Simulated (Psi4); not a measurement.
Frequency calculation, with input and output: BHS

System: BHS (hydrogen boron sulfide).
Method: PBE/6-31G**, RKS, dispersion D4 (Psi4 1.11).

The geometry was optimised with PBE/6-31G**.

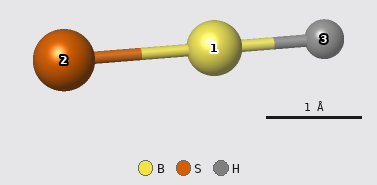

**Figure 1.** The input geometry (ball-and-stick view, seen at a tilt; atoms are numbered from 1 in the order of the input).

## Results in brief

```tsv
quantity	value
outcome	converged
total energy	−423.418365 hartree
dispersion energy	−0.001368 hartree
basis functions	39
HOMO	−7.26 eV
LUMO	−1.95 eV
dipole moment	1.44 D
hardware	1 thread of Intel Xeon @ 2.60GHz (Ice Lake), 24 GiB of memory available, shared host
wall time	38 s
peak memory	0.46 GiB
```

## Input (bhs_ase.py)
```python
import numpy as np
from ase.calculators.psi4 import Psi4
from ase.io import read
from ase.vibrations import Vibrations

atoms = read('bhs.xyz')
calc = Psi4(atoms=atoms, method='pbe-d4', basis='6-31G**', memory='1600MB', num_threads=1, charge=0, multiplicity=1, label='psi4-calc')
atoms.calc = calc

vib = Vibrations(atoms, delta=0.01)
vib.run()
vib.summary()
```

## File bhs.xyz
```
3
BHS
B     -0.053941    -0.013602     0.104008
S      0.413469     0.171427    -1.434085
H     -0.395347    -0.148089     1.229977
```

Launch command:
```bash
python bhs_ase.py
```

## The program's output
```
gradient() will perform analytic gradient computation.

   => Loading Basis Set <=

    Name: 6-31G**
    Role: ORBITAL
    Keyword: BASIS

   => PBE-D4(BJ,EEQ)ATM: Empirical Dispersion <=

        a1 =       0.385750
        a2 =       4.806885
       alp =      16.000000
        s6 =       1.000000
        s8 =       0.959481
        s9 =       1.000000
        ga =       3.000000
        gc =       2.000000
        wf =       6.000000

         ---------------------------------------------------------
                                   SCF
                              RKS Reference
                        1 Threads,   1525 MiB Core
         ---------------------------------------------------------

  ==> Geometry <==

    Molecular point group: c1
    Full point group: C1

    Geometry (in Angstrom), charge = 0, multiplicity = 1:

       Center              X                  Y                   Z               Mass
    ------------   -----------------  -----------------  -----------------  -----------------
         B           -0.331899369725    -0.131400907185     1.091885261933    11.009305360000
         S            0.135510630275     0.053628092815    -0.446207738067    31.972071174400
         H           -0.673305369725    -0.265887907185     2.227854261933     1.007825032230

  Running in c1 symmetry.

  Rotational constants: A = 1247358.13897  B =      0.62198  C =      0.62198 [cm^-1]
  Rotational constants: A = 37394856248.81106  B =  18646.38644  C =  18646.37714 [MHz]
  Nuclear repulsion =   31.389420460197204

  Charge       = 0
  Multiplicity = 1
  Electrons    = 22
  Nalpha       = 11
  Nbeta        = 11

  ==> Algorithm <==

  SCF Algorithm Type is DF.
  DIIS enabled.
  MOM disabled.
  Fractional occupation disabled.
  Guess Type is SAD.
  Energy threshold   = 1.00e-08
  Density threshold  = 1.00e-08
  Integral threshold = 1.00e-12

  ==> Primary Basis <==

  Basis Set: 6-31G**
    Blend: 6-31G**
    Number of shells: 17
    Number of basis functions: 39
    Number of Cartesian functions: 39
    Spherical Harmonics?: false
    Max angular momentum: 2

  ==> DFT Potential <==

   => LibXC <=

    Version 7.1.2

   => Composite Functional: PBE-D4BJEEQATM <=

    PBE GGA Exchange-Correlation Functional

    Deriv               =              1
    GGA                 =           TRUE
    Meta                =          FALSE

    Exchange Hybrid     =          FALSE
    MP2 Hybrid          =          FALSE

   => Exchange Functionals <=

    1.0000     XC_GGA_X_PBE

   => Correlation Functionals <=

    1.0000     XC_GGA_C_PBE

   => LibXC Density Thresholds  <==

    XC_GGA_C_PBE:  1.00E-12
    XC_GGA_X_PBE:  1.00E-15

   => Molecular Quadrature <=

    Radial Scheme          =       TREUTLER
    Pruning Scheme         =           NONE
    Nuclear Scheme         =       TREUTLER

    Blocking Scheme        =         OCTREE
    BS radius alpha        =              1
    Pruning alpha          =              1
    Radial Points          =             75
    Spherical Points       =            302
    Total Points           =          63608
    Total Blocks           =            543
    Max Points             =            256
    Max Functions          =             39
    Weights Tolerance      =       1.00E-15

   => Loading Basis Set <=

    Name: (6-31G** AUX)
    Role: JKFIT
    Keyword: DF_BASIS_SCF

  ==> Integral Setup <==

  DFHelper Memory: AOs need 0.003 GiB; user supplied 1.053 GiB.
  SCF_SUBTYPE=INCORE selected. In-core MEM_DF algorithm will be used.
  Using in-core AOs.

  ==> MemDFJK: Density-Fitted J/K Matrices <==

    J tasked:                   Yes
    K tasked:                    No
    wK tasked:                   No
    Memory [MiB]:              1078
    Algorithm:                 Core
    Schwarz Cutoff:           1E-12
    Mask sparsity (%):       0.2630
    Fitting Condition:        1E-10

   => Auxiliary Basis Set <=

  Basis Set: (6-31G** AUX)
    Blend: CC-PVDZ-JKFIT
    Number of shells: 69
    Number of basis functions: 236
    Number of Cartesian functions: 236
    Spherical Harmonics?: false
    Max angular momentum: 3

  Cached 100.0% of DFT collocation blocks in 0.065 [GiB].

  Minimum eigenvalue in the overlap matrix is 5.2578649153E-03.
  Reciprocal condition number of the overlap matrix is 9.8886238811E-04.
    Using symmetric orthogonalization.

  ==> Pre-Iterations <==

  SCF Guess: Superposition of Atomic Densities via on-the-fly atomic UHF (no occupation information).

   -------------------------
    Irrep   Nso     Nmo
   -------------------------
     A         39      39
   -------------------------
    Total      39      39
   -------------------------

  ==> Iterations <==

                           Total Energy        Delta E     RMS |[F,P]|

   @DF-RKS iter SAD:  -423.10498298353519   -4.23105e+02   0.00000e+00
   @DF-RKS iter   1:  -423.34251727050884   -2.37534e-01   8.41152e-03 DIIS/ADIIS
   @DF-RKS iter   2:  -423.34235956212234    1.57708e-04   8.41560e-03 DIIS/ADIIS
   @DF-RKS iter   3:  -423.40185311310557   -5.94936e-02   3.92516e-03 DIIS/ADIIS
   @DF-RKS iter   4:  -423.41781686065798   -1.59637e-02   6.68508e-04 DIIS/ADIIS
   @DF-RKS iter   5:  -423.41830074509124   -4.83884e-04   1.12864e-04 DIIS/ADIIS
   @DF-RKS iter   6:  -423.41831620988324   -1.54648e-05   1.12101e-05 DIIS
   @DF-RKS iter   7:  -423.41831637415186   -1.64269e-07   8.28268e-07 DIIS
   @DF-RKS iter   8:  -423.41831637493050   -7.78641e-10   1.55121e-07 DIIS
   @DF-RKS iter   9:  -423.41831637495443   -2.39311e-11   1.89418e-08 DIIS
   @DF-RKS iter  10:  -423.41831637495437    5.68434e-14   4.91285e-09 DIIS
  Energy and wave function converged.

  ==> Post-Iterations <==

   Electrons on quadrature grid:
      Ntotal   =   21.9999993715 ; deviation = -6.285e-07

    Orbital Energies [Eh]
    ---------------------

    Doubly Occupied:

       1A    -88.068974     2A     -7.681538     3A     -6.576827
       4A     -5.700775     5A     -5.699590     6A     -5.699590
       7A     -0.662310     8A     -0.430176     9A     -0.338307
      10A     -0.266835    11A     -0.266835

    Virtual:

      12A     -0.071721    13A     -0.071719    14A      0.053804
      15A      0.145251    16A      0.276549    17A      0.328986
      18A      0.328986    19A      0.348255    20A      0.421005
      21A      0.421007    22A      0.511071    23A      0.669642
      24A      0.669644    25A      0.706249    26A      0.706251
      27A      0.718494    28A      0.823810    29A      1.159750
      30A      1.211390    31A      1.211390    32A      1.340768
      33A      1.340782    34A      2.045594    35A      2.256224
      36A      2.256231    37A      3.031385    38A      3.580909
      39A      3.983749

    Final Occupation by Irrep:
              A
    DOCC [    11 ]
    NA   [    11 ]
    NB   [    11 ]

  @DF-RKS Final Energy:  -423.41831637495437

   => Energetics <=

    Nuclear Repulsion Energy =             31.3894204601972042
    One-Electron Energy =                -645.6782343638598149
    Two-Electron Energy =                 220.6994654573815069
    DFT Exchange-Correlation Energy =     -29.8276008217704742
    Empirical Dispersion Energy =          -0.0013671069028350
    VV10 Nonlocal Energy =                  0.0000000000000000
    Total Energy =                       -423.4183163749543723

Computation Completed

Properties will be evaluated at   0.000000,   0.000000,   0.000000 [a0]

Properties computed using the SCF density matrix

 Multipole Moments:

 ------------------------------------------------------------------------------------
     Multipole            Electronic (a.u.)      Nuclear  (a.u.)        Total (a.u.)
 ------------------------------------------------------------------------------------

 L = 1.  Multiply by 2.5417464519 to convert [e a0] to [Debye]
 Dipole X            :          0.1482492           -0.3111096           -0.1628604
 Dipole Y            :          0.0580616           -0.1225354           -0.0644739
 Dipole Z            :         -0.4996421            1.0354882            0.5358461
 Magnitude           :                                                    0.5637477

 ------------------------------------------------------------------------------------

	total time  =          1 seconds =       0.02 minutes

         ------------------------------------------------------------
                                   SCF GRAD
         ------------------------------------------------------------

  ==> Geometry <==

    Molecular point group: c1
    Full point group: C1

    Geometry (in Angstrom), charge = 0, multiplicity = 1:

       Center              X                  Y                   Z               Mass
    ------------   -----------------  -----------------  -----------------  -----------------
         B           -0.331899369725    -0.131400907185     1.091885261933    11.009305360000
         S            0.135510630275     0.053628092815    -0.446207738067    31.972071174400
         H           -0.673305369725    -0.265887907185     2.227854261933     1.007825032230

  Nuclear repulsion =   31.389420460197204

  ==> Basis Set <==

  Basis Set: 6-31G**
    Blend: 6-31G**
    Number of shells: 17
    Number of basis functions: 39
    Number of Cartesian functions: 39
    Spherical Harmonics?: false
    Max angular momentum: 2

  ==> DFJKGrad: Density-Fitted SCF Gradients <==

    Gradient:                    1
    J tasked:                  Yes
    K tasked:                   No
    wK tasked:                  No
    Integrals threads:           1
    Memory [MiB]:             1144
    Schwarz Cutoff:          1E-12
    Fitting Condition:       1E-10

   => Auxiliary Basis Set <=

  Basis Set: (6-31G** AUX)
    Blend: CC-PVDZ-JKFIT
    Number of shells: 69
    Number of basis functions: 236
    Number of Cartesian functions: 236
    Spherical Harmonics?: false
    Max angular momentum: 3

  ==> DFT Potential <==

   => LibXC <=

    Version 7.1.2

   => Composite Functional: PBE-D4BJEEQATM <=

    PBE GGA Exchange-Correlation Functional

    Deriv               =              1
    GGA                 =           TRUE
    Meta                =          FALSE

    Exchange Hybrid     =          FALSE
    MP2 Hybrid          =          FALSE

   => Exchange Functionals <=

    1.0000     XC_GGA_X_PBE

   => Correlation Functionals <=

    1.0000     XC_GGA_C_PBE

   => LibXC Density Thresholds  <==

    XC_GGA_C_PBE:  1.00E-12
    XC_GGA_X_PBE:  1.00E-15

   => Molecular Quadrature <=

    Radial Scheme          =       TREUTLER
    Pruning Scheme         =           NONE
    Nuclear Scheme         =       TREUTLER

    Blocking Scheme        =         OCTREE
    BS radius alpha        =              1
    Pruning alpha          =              1
    Radial Points          =             75
    Spherical Points       =            302
    Total Points           =          63608
    Total Blocks           =            543
    Max Points             =            256
    Max Functions          =             39
    Weights Tolerance      =       1.00E-15

  -Total Gradient:
     Atom            X                  Y                   Z
    ------   -----------------  -----------------  -----------------
       1        0.001303431756     0.000483586289    -0.004901409539
       2        0.000034977489     0.000026406242     0.000122309735
       3       -0.001336800088    -0.000509367021     0.004773587389

	total time  =          0 seconds =       0.00 minutes
```

## Standard output
```
---------------------
  #    meV     cm^-1
---------------------
  0    0.0i      0.3i
  1    0.0       0.3
  2    0.0       0.3
  3    1.4      11.2
  4    1.6      13.2
  5   85.5     689.7
  6   85.5     689.9
  7  145.2    1171.0
  8  345.6    2787.4
---------------------
Zero-point energy: 0.332 eV
```

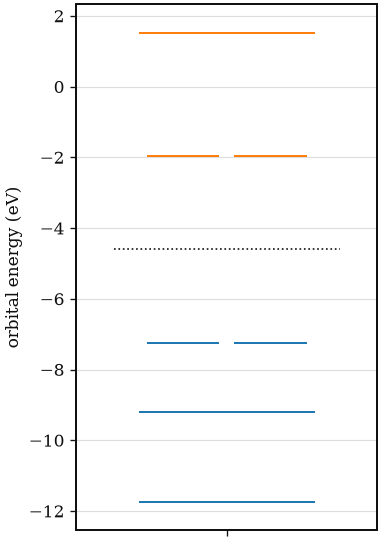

**Figure 2.** Orbital energies near the frontier; the dotted line parts filled from empty levels, and levels within 0.02 eV of each other stand side by side. Highest filled −7.26 eV, lowest empty −1.95 eV, 5.31 eV apart.
